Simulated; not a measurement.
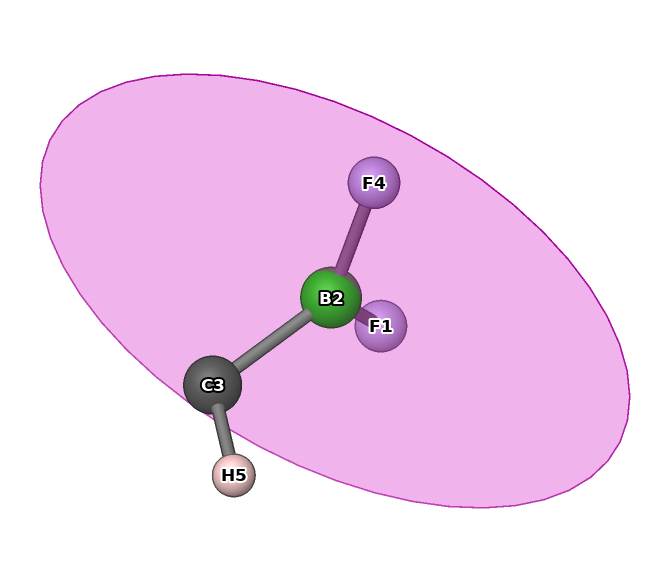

A disc through the centre of mass is drawn in. Atoms fade into the background with distance from the viewer. The geometry was computed by an optimisation with PBE0-D4/def2-TZVP. No frequency run is at hand to confirm it as a minimum.

> Is the plane of the disc a mirror plane of the structure?

No. The point group is Cs, with 1 mirror plane, and this plane isn't one of its mirror planes.

Run time: the PBE0-D4/def2-TZVP run behind this (5 atoms in its input) took 17 s of wall time on 2 threads of Intel Xeon Platinum 8488C. The host was shared, and the program was a development build.
